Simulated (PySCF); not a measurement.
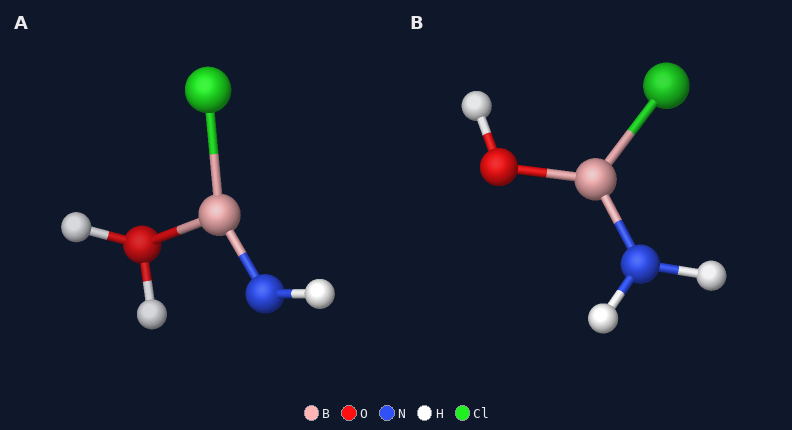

2 stationary structures of one formula. Geometries: PBE0-D4/def2-TZVP. Electronic energies: CCSD(T)/CBS (MP2 limit from def2-TZVPP and def2-QZVPP plus CCSD(T) − MP2) (PySCF 2.14.0), without zero-point energy. Each is one conformer, not always the lowest.

Question: Rank them by energy, lowest first.

Answer: B is lowest (Cs); A lies 2.889 eV above it (C1).

Give E(B) − E(A) in eV at these levels too: PBE0-D4/def2-TZVPP; RHF-MP2 (frozen core)/def2-QZVPP; PBE0-D4/def2-TZVP; B3LYP-D4/def2-TZVPP; RHF/STO-3G; B3LYP-D4/6-31G; PBE0-D4/def2-SVP; RHF-CCSD(T) (frozen core)/def2-SVP.

| level | E(B) − E(A) (eV) |
| --- | --- |
| PBE0-D4/def2-TZVPP | −2.927 |
| RHF-MP2 (frozen core)/def2-QZVPP | −2.880 |
| PBE0-D4/def2-TZVP | −2.944 |
| B3LYP-D4/def2-TZVPP | −2.910 |
| RHF/STO-3G | −3.506 |
| B3LYP-D4/6-31G | −3.030 |
| PBE0-D4/def2-SVP | −2.989 |
| RHF-CCSD(T) (frozen core)/def2-SVP | −2.954 |

Cost: 16 of the runs behind this (PySCF; inputs of 7 atoms) took 0.8 s to 2.7 min of wall time each (median 6.3 s), on 4 threads of Arm Neoverse V1. The hosts were shared, so the times are rough.
